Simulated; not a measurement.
# Atoms in CsBr

CsBr (space group F4̄3m, No. 216), with a = 8.009 Å. Cell and atoms were relaxed with PBEsol.

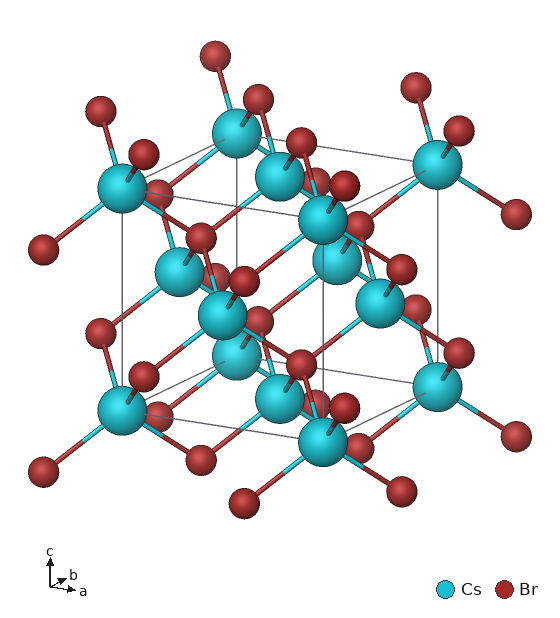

Thin lines mark the conventional cell. Atoms beyond the cell are drawn where they complete the neighbours of those inside.

Around each Cs lie four Br, at the corners of a regular tetrahedron, 3.47 Å away. The CsBr₄ tetrahedra share corners with one another. Each Br is bound to four Cs. The bonds link all atoms into one three-dimensional net.

The conventional cell holds 4 formula units in 513.8 Å³, which makes a density of 2.75 g/cm³. The structure was constructed for the calculation and doesn't come from an experiment.

Measured cost: 3.5 s on 4 threads of Arm Neoverse V2, shared host (cell relaxation, PBEsol, CsBr, 2 atoms, k-mesh 6×6×6, cutoff 420 eV).
